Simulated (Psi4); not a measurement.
# Property calculation of SiH4O

The run: property calculation of SiH4O (Si(OH)H3), SMILES [H][Si]([H])([H])O. Method and program: wB97X-D/def2-TZVP, RKS (Psi4 1.11).

The geometry comes from this level: GFN2-xTB.

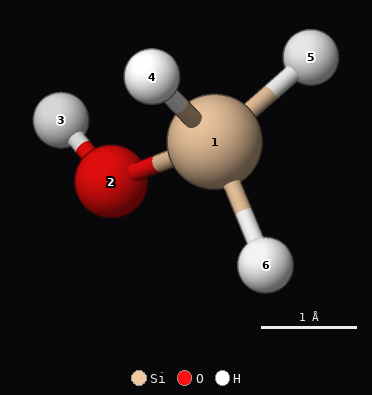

*The structure (ball-and-stick view, seen at a tilt; atoms are numbered from 1 in the order of the input).*

Bond lengths as drawn: H–O 0.95 Å, H–Si 1.45 to 1.46 Å and O–Si 1.63 Å.

Input (calc.in):
```
memory 1600 mb

molecule {
  0 1
  Si    -0.059940    -0.114970    -0.407910
  O     -0.059540    -0.091910     1.217130
  H      0.327320     0.620940     1.717260
  H      1.313150    -0.112770    -0.916850
  H     -0.760380     1.058380    -0.933190
  H     -0.760600    -1.359670    -0.676430
  symmetry c1
}

set {
  puream true
  scf_type pk
  dft_radial_points 75
  dft_spherical_points 302
}

energy_value, wavefunction = energy('wb97x-d/def2-TZVP', return_wfn=True)
oeprop(wavefunction, 'DIPOLE', 'QUADRUPOLE', 'MULLIKEN_CHARGES', 'LOWDIN_CHARGES')
print_variables()
```

Run as:
```bash
psi4 -i calc.in -o calc.out -n 1
```

The program's output:
```
Psi4 1.11 release

   => Loading Basis Set <=

    Name: DEF2-TZVP
    Role: ORBITAL
    Keyword: BASIS

   => WB97X-D: Empirical Dispersion <=

    Chai and Head-Gordon Dispersion Correction

        s6 =       1.000000

         ---------------------------------------------------------
                                   SCF
                              RKS Reference
                        1 Threads,   1525 MiB Core
         ---------------------------------------------------------

  ==> Geometry <==

    Molecular point group: c1
    Full point group: C1

    Geometry (in Angstrom), charge = 0, multiplicity = 1:

       Center              X                  Y                   Z               Mass
    ------------   -----------------  -----------------  -----------------  -----------------
         SI          -0.007675729105    -0.021682334151    -0.558739300756    27.976926534650
         O           -0.007275729105     0.001377665849     1.066300699244    15.994914619570
         H            0.379584270895     0.714227665849     1.566430699244     1.007825032230
         H            1.365414270895    -0.019482334151    -1.067679300756     1.007825032230
         H           -0.708115729105     1.151667665849    -1.084019300756     1.007825032230
         H           -0.708335729105    -1.266382334151    -0.827259300756     1.007825032230

  Running in c1 symmetry.

  Rotational constants: A =      2.61333  B =      0.47699  C =      0.46727 [cm^-1]
  Rotational constants: A =  78345.65899  B =  14299.81163  C =  14008.54286 [MHz]
  Nuclear repulsion =   65.669477756288146

  Charge       = 0
  Multiplicity = 1
  Electrons    = 26
  Nalpha       = 13
  Nbeta        = 13

  ==> Algorithm <==

  SCF Algorithm Type is PK.
  DIIS enabled.
  MOM disabled.
  Fractional occupation disabled.
  Guess Type is SAD.
  Energy threshold   = 1.00e-06
  Density threshold  = 1.00e-06
  Integral threshold = 1.00e-12

  ==> Primary Basis <==

  Basis Set: DEF2-TZVP
    Blend: DEF2-TZVP
    Number of shells: 40
    Number of basis functions: 92
    Number of Cartesian functions: 102
    Spherical Harmonics?: true
    Max angular momentum: 3

  ==> DFT Potential <==

   => LibXC <=

    Version 7.1.2

   => Composite Functional: WB97X-D <=

    wB97X-D Hyb-GGA Exchange-Correlation Functional

    Deriv               =              1
    GGA                 =           TRUE
    Meta                =          FALSE

    Exchange Hybrid     =           TRUE
    MP2 Hybrid          =          FALSE

   => Exchange-Correlation Functionals <=

    1.0000   wB97X-D range-separated functional

   => Exact (HF) Exchange <=

    0.7780            HF,LR [omega = 0.2000]
    0.2220               HF

   => LibXC Density Thresholds  <==

    XC_HYB_GGA_XC_WB97X_D:  1.00E-14

   => Molecular Quadrature <=

    Radial Scheme          =       TREUTLER
    Pruning Scheme         =           NONE
    Nuclear Scheme         =       TREUTLER

    Blocking Scheme        =         OCTREE
    BS radius alpha        =              1
    Pruning alpha          =              1
    Radial Points          =             75
    Spherical Points       =            302
    Total Points           =         131039
    Total Blocks           =           1053
    Max Points             =            256
    Max Functions          =             92
    Weights Tolerance      =       1.00E-15

  ==> Integral Setup <==

  Using in-core PK algorithm.
   Calculation information:
      Number of atoms:                   6
      Number of AO shells:              40
      Number of primitives:             71
      Number of atomic orbitals:       102
      Number of basis functions:        92

      Integral cutoff                 1.00e-12
      Number of threads:                 1

  Performing in-core PK
  Using 27458343 doubles for integral storage.
  We computed 329322 shell quartets total.
  Whereas there are 336610 unique shell quartets.

  Computing range-separated integrals for PK
  We computed 329322 wK shell quartets total.
  Whereas there are 336610 wK unique shell quartets.

  ==> DiskJK: Disk-Based J/K Matrices <==

    J tasked:                  Yes
    K tasked:                  Yes
    wK tasked:                 Yes
    Omega:               2.000E-01
    Memory [MiB]:              839
    Schwarz Cutoff:          1E-12

  Cached 100.0% of DFT collocation blocks in 0.298 [GiB].

  Minimum eigenvalue in the overlap matrix is 2.7809453959E-03.
  Reciprocal condition number of the overlap matrix is 5.0703439137E-04.
    Using symmetric orthogonalization.

  ==> Pre-Iterations <==

  SCF Guess: Superposition of Atomic Densities via on-the-fly atomic UHF (no occupation information).

   -------------------------
    Irrep   Nso     Nmo
   -------------------------
     A         92      92
   -------------------------
    Total      92      92
   -------------------------

  ==> Iterations <==

                        Total Energy        Delta E     RMS |[F,P]|

   @RKS iter SAD:  -366.60943935671304   -3.66609e+02   0.00000e+00
   @RKS iter   1:  -367.01852693769655   -4.09088e-01   7.34877e-03 ADIIS/DIIS
   @RKS iter   2:  -366.96750431105130    5.10226e-02   8.42228e-03 ADIIS/DIIS
   @RKS iter   3:  -367.16839495572896   -2.00891e-01   6.39336e-04 ADIIS/DIIS
   @RKS iter   4:  -367.16946485874706   -1.06990e-03   1.24519e-04 ADIIS/DIIS
   @RKS iter   5:  -367.16953823964747   -7.33809e-05   2.44138e-05 DIIS
   @RKS iter   6:  -367.16954315058410   -4.91094e-06   3.69170e-06 DIIS
   @RKS iter   7:  -367.16954329254372   -1.41960e-07   8.20963e-07 DIIS
  Energy and wave function converged.

  ==> Post-Iterations <==

   Electrons on quadrature grid:
      Ntotal   =   26.0000014360 ; deviation = 1.436e-06

    Orbital Energies [Eh]
    ---------------------

    Doubly Occupied:

       1A    -66.266344     2A    -19.248954     3A     -5.392964
       4A     -3.738170     5A     -3.736122     6A     -3.736050
       7A     -1.109185     8A     -0.670271     9A     -0.562268
      10A     -0.471760    11A     -0.470879    12A     -0.412608
      13A     -0.390859

    Virtual:

      14A      0.069876    15A      0.132692    16A      0.140936
      17A      0.147595    18A      0.153532    19A      0.241171
      20A      0.241690    21A      0.305157    22A      0.314760
      23A      0.319814    24A      0.348184    25A      0.383371
      26A      0.388841    27A      0.497886    28A      0.503708
      29A      0.563513    30A      0.595294    31A      0.612917
      32A      0.641228    33A      0.679610    34A      0.775772
      35A      0.813738    36A      0.972665    37A      0.997557
      38A      1.006567    39A      1.051656    40A      1.069548
      41A      1.096214    42A      1.106350    43A      1.134242
      44A      1.199310    45A      1.251000    46A      1.283063
      47A      1.363941    48A      1.418949    49A      1.437092
      50A      1.456743    51A      1.640653    52A      1.667502
      53A      1.800274    54A      1.907767    55A      1.938813
      56A      1.958775    57A      2.003951    58A      2.041715
      59A      2.083610    60A      2.144067    61A      2.203106
      62A      2.333129    63A      2.356162    64A      2.390489
      65A      2.450942    66A      2.451297    67A      2.563134
      68A      2.706203    69A      2.817028    70A      2.852002
      71A      2.913646    72A      2.949774    73A      2.987554
      74A      3.482650    75A      3.938028    76A      5.218158
      77A      5.227612    78A      5.274124    79A      5.307394
      80A      5.508882    81A      5.548089    82A      6.271091
      83A      6.275924    84A      6.351707    85A      6.452556
      86A      6.559951    87A      6.637182    88A      6.672566
      89A      6.948184    90A      7.104521    91A     11.206680
      92A     43.551271

    Final Occupation by Irrep:
              A
    DOCC [    13 ]
    NA   [    13 ]
    NB   [    13 ]

  @RKS Final Energy:  -367.16954329254372

   => Energetics <=

    Nuclear Repulsion Energy =             65.6694777562881455
    One-Electron Energy =                -638.0983575913205641
    Two-Electron Energy =                 227.4344864808331579
    DFT Exchange-Correlation Energy =     -22.1739878685117162
    Empirical Dispersion Energy =          -0.0011620698328462
    VV10 Nonlocal Energy =                  0.0000000000000000
    Total Energy =                       -367.1695432925438354

Computation Completed

Properties will be evaluated at   0.000000,   0.000000,   0.000000 [a0]

Properties computed using the SCF density matrix

 Multipole Moments:

 ------------------------------------------------------------------------------------
     Multipole            Electronic (a.u.)      Nuclear  (a.u.)        Total (a.u.)
 ------------------------------------------------------------------------------------

 L = 1.  Multiply by 2.5417464519 to convert [e a0] to [Debye]
 Dipole X            :         -0.0519630            0.3078006            0.2558376
 Dipole Y            :         -0.0748459            0.5432950            0.4684490
 Dipole Z            :          1.3658808           -1.3312588            0.0346220
 Magnitude           :                                                    0.5348795

 ------------------------------------------------------------------------------------

	total time  =          7 seconds =       0.12 minutes

Properties will be evaluated at   0.000000,   0.000000,   0.000000 [a0]
OEProp: No title given, name of density matrix used for the following properties is 'SCF density'

 Multipole Moments:

 ------------------------------------------------------------------------------------
     Multipole            Electronic (a.u.)      Nuclear  (a.u.)        Total (a.u.)
 ------------------------------------------------------------------------------------

 L = 1.  Multiply by 2.5417464519 to convert [e a0] to [Debye]
 Dipole X            :         -0.0519630            0.3078006            0.2558376
 Dipole Y            :         -0.0748459            0.5432950            0.4684490
 Dipole Z            :          1.3658808           -1.3312588            0.0346220
 Magnitude           :                                                    0.5348795

 L = 2.  Multiply by 1.3450342976 to convert [e a0^2] to [Debye ang]
 Quadrupole XX       :        -26.5985389           10.7591043          -15.8394346
 Quadrupole XY       :         -0.5988238            1.1722656            0.5734418
 Quadrupole XZ       :         -0.6753876            1.7438712            1.0684835
 Quadrupole YY       :        -27.3856974           12.3100328          -15.0756646
 Quadrupole YZ       :         -2.0388684            4.0001085            1.9612401
 Quadrupole ZZ       :        -82.2843016           67.5635894          -14.7207123
 Traceless XX        :         18.8243071          -19.4518045           -0.6274974
 Traceless YY        :         18.0371486          -17.9008760            0.1362725
 Traceless ZZ        :        -36.8614556           37.3526805            0.4912249

 ------------------------------------------------------------------------------------
  Mulliken Charges: (a.u.)
   Center  Symbol    Alpha    Beta     Spin     Total
       1    SI     6.79661  6.79661  0.00000  0.40678
       2     O     4.27276  4.27276  0.00000 -0.54553
       3     H     0.33531  0.33531  0.00000  0.32938
       4     H     0.53468  0.53468  0.00000 -0.06936
       5     H     0.53465  0.53465  0.00000 -0.06929
       6     H     0.52599  0.52599  0.00000 -0.05198

   Total alpha = 13.00000, Total beta = 13.00000, Total charge = -0.00000

  Lowdin Charges: (a.u.)
   Center  Symbol    Alpha    Beta     Spin     Total
       1    SI     6.93489  6.93489  0.00000  0.13023
       2     O     4.06444  4.06444  0.00000 -0.12889
       3     H     0.41402  0.41402  0.00000  0.17196
       4     H     0.53120  0.53120  0.00000 -0.06240
       5     H     0.53123  0.53123  0.00000 -0.06246
       6     H     0.52422  0.52422  0.00000 -0.04844

  Total alpha = 13.00000, Total beta = 13.00000, Total charge = -0.00000

  Variable Map:
  ----------------------------------------------------------------------------
  "CURRENT ENERGY"                       =>    -367.169543292544
  "CURRENT REFERENCE ENERGY"             =>    -367.169543292544
  "DD SOLVATION ENERGY"                  =>       0.000000000000
  "DFT FUNCTIONAL TOTAL ENERGY"          =>    -367.168381222711
  "DFT TOTAL ENERGY"                     =>    -367.169543292544
  "DFT VV10 ENERGY"                      =>       0.000000000000
  "DFT XC ENERGY"                        =>     -22.173987868512
  "DISPERSION CORRECTION ENERGY"         =>      -0.001162069833
  "GRID ELECTRONS ALPHA"                 =>      13.000000717976
  "GRID ELECTRONS BETA"                  =>      13.000000717976
  "GRID ELECTRONS TOTAL"                 =>      26.000001435951
  "NUCLEAR REPULSION ENERGY"             =>      65.669477756288
  "ONE-ELECTRON ENERGY"                  =>    -638.098357591321
  "PCM POLARIZATION ENERGY"              =>       0.000000000000
  "PE ENERGY"                            =>       0.000000000000
  "SCF ITERATION ENERGY"                 =>    -367.169543292544
  "SCF ITERATIONS"                       =>       7.000000000000
  "SCF TOTAL ENERGY"                     =>    -367.169543292544
  "TWO-ELECTRON ENERGY"                  =>     227.434486480833
  "WB97X-D DISPERSION CORRECTION ENERGY" =>      -0.001162069833
  "XC GRID RADIAL POINTS"                =>      75.000000000000
  "XC GRID SPHERICAL POINTS"             =>     302.000000000000
  "XC GRID TOTAL POINTS"                 =>  131039.000000000000

  Array Variable Map:
  ----------------------------------------------------------------------------
  "CURRENT DIPOLE"                       =>       0.255837593422 ... 0.034621977327 1 by 3
  "DIPOLE"                               =>       0.255837593422 ... 0.034621977327 1 by 3
  "QUADRUPOLE"                           =>     -15.839434606676 ... -14.720712272647 1 by 6
  "SCF DIPOLE"                           =>       0.255837593422 ... 0.034621977327 1 by 3
  "SCF TOTAL ENERGIES"                   =>    -366.609439356713 ... -367.169543292544 1 by 8

    Psi4 run time: 0:00:07.95
```

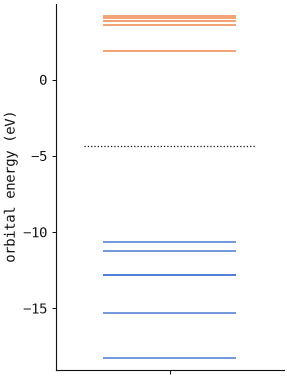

*Orbital energies near the frontier; the dotted line parts filled from empty levels, and levels within 0.02 eV of each other stand side by side.*

Highest filled −10.64 eV, lowest empty 1.90 eV, 12.54 eV apart.

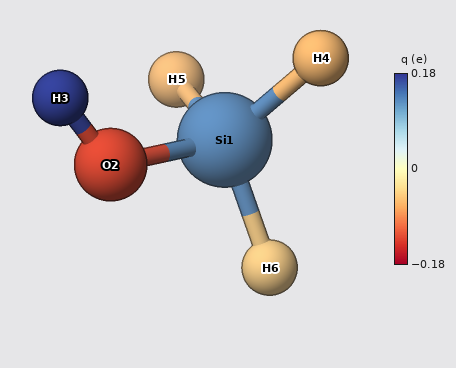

*Löwdin charges, as the colour of each atom (ball-and-stick view, seen at a tilt; atoms are numbered from 1 in the order of the input).*

By element: Si +0.13, O −0.13 and H −0.06 to +0.17 e.

Summary:

```json
{"quantity": "outcome", "value": "converged"}
{"quantity": "total energy", "value": "−367.169543 hartree"}
{"quantity": "dispersion energy", "value": "−0.001162 hartree"}
{"quantity": "basis functions", "value": "92"}
{"quantity": "HOMO", "value": "−10.64 eV"}
{"quantity": "LUMO", "value": "1.90 eV"}
{"quantity": "dipole moment", "value": "1.36 D"}
{"quantity": "hardware", "value": "1 thread of AMD EPYC (Zen 3), 64 GiB of memory available, shared host"}
{"quantity": "wall time", "value": "9.9 s"}
{"quantity": "peak memory", "value": "0.72 GiB"}
```
